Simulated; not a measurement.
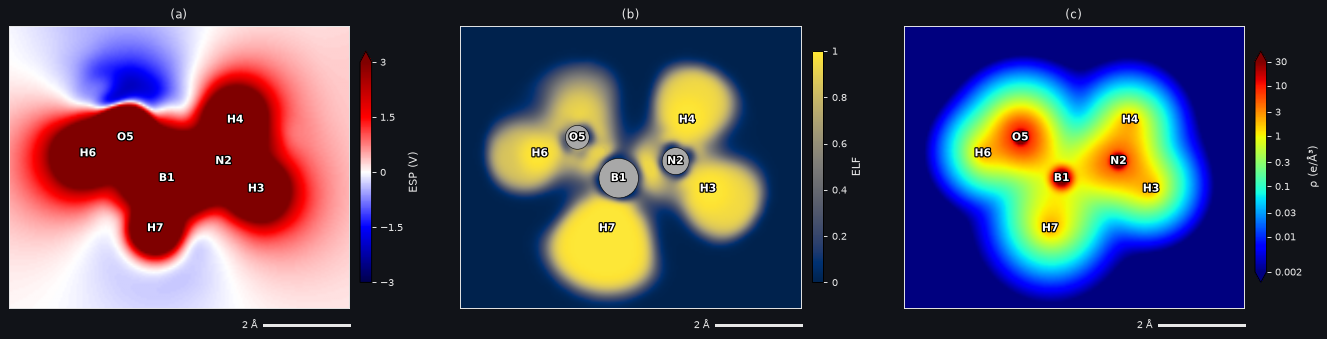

Figure 1: BH4NO. (a) electrostatic potential; (b) electron localisation function; (c) electron density on the molecular plane. Grey discs cover the atomic cores in the ELF map.

Method: RKS r2SCAN-D4/def2-SVP.

```xyz
7

B     0.0974   -0.1972    0.1509
N    -0.0252    0.0438    1.5273
H    -0.9167    0.1320    1.9934
H     0.7794    0.1444    2.1353
O     1.3539   -0.3007   -0.3909
H     1.3272   -0.4658   -1.3382
H    -0.9044   -0.3085   -0.5277
```

What does the map show?

- The plane passes through B, N, H and O nuclei.
- B–O (1.37 Å): ρ at the midpoint is about 2 e/Å³; the ELF peaks at about 0.90 between the atoms: a polar covalent bond.
- B–N (1.40 Å): ρ is about 1.9 e/Å³ halfway; the ELF peaks at about 0.95 between the atoms; a polar covalent bond.
- O–H (0.96 Å): ρ is about 3.7 e/Å³ halfway; the ELF climbs to about 1 towards the hydrogen, as it does in any bond to H; an ordinary covalent bond to hydrogen.
- N–H (1.01 Å): ρ is about 2.8 e/Å³ halfway; the ELF climbs to about 1 towards the hydrogen (a covalent bond by its length).
- B–H (1.22 Å): ρ at the midpoint is about 1.2 e/Å³; the ELF climbs to about 1 towards the hydrogen (an ordinary covalent bond to hydrogen).
- The ELF also peaks beside O5, away from the bonds: lone-pair regions.
- Outside the dense part of the molecule the potential is most negative (−2.0 V) near O5.

The r2SCAN-D4/def2-SVP relaxation behind this (7 atoms in its input) took 25 s of wall time on one thread of Arm Neoverse V1, with a peak memory of 0.13 GiB. The command was `dft run input.yaml --threads 1 --pin off --max-ram 2048MiB --backend cpu --events-out ev --progress --plain --runs-dir out`. The host was shared, and the program was a development build.
